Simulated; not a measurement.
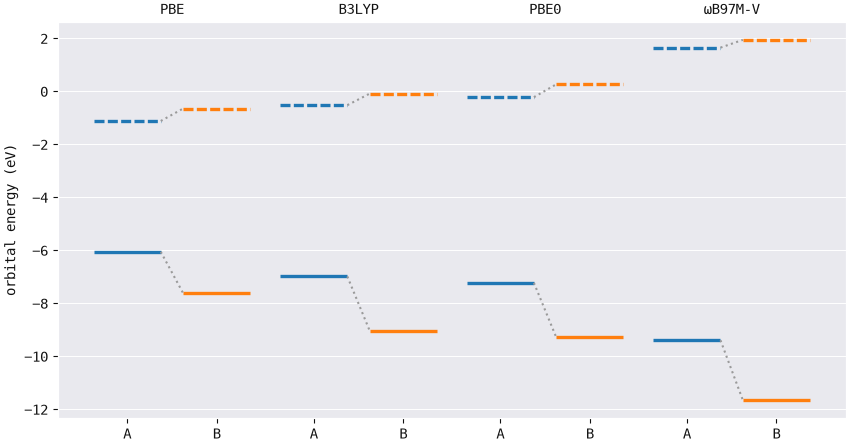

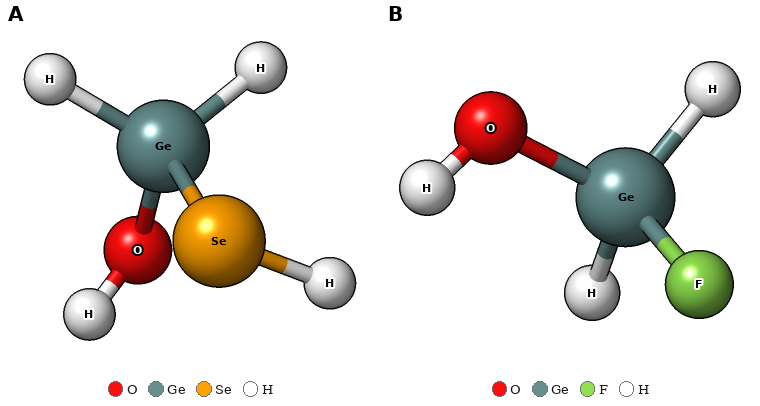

One change: A, GeH₄SeO (SMILES [OH][GeH2][SeH]), becomes B, GeH₃OF (SMILES [OH][GeH2][F]). SeH on Ge is replaced by F. HOMO (solid) and LUMO (dashed) computed in def2-TZVPP at PBE0-D4/def2-TZVP geometries, both minima by their frequencies, gas phase. Empty levels above zero depend strongly on the basis.

What does the change do to HOMO and LUMO?

Answer. PBE: the HOMO falls by 1.56 eV, the LUMO rises by 0.47 eV, and the separation goes from 4.94 to 6.97 eV. B3LYP: the HOMO falls by 2.05 eV, the LUMO rises by 0.44 eV, and the separation goes from 6.47 to 8.96 eV. PBE0: the HOMO falls by 2.06 eV, the LUMO rises by 0.49 eV, and the separation goes from 7.01 to 9.56 eV. ωB97M-V: the HOMO falls by 2.26 eV, the LUMO rises by 0.29 eV, and the separation goes from 11.05 to 13.60 eV.

Do the functionals agree on the effect?

Answer. They agree on the direction for both levels; the HOMO shift lies between −2.26 and −1.56 eV and the LUMO shift between 0.29 and 0.49 eV, while the separations themselves differ by up to 6.6 eV between functionals.
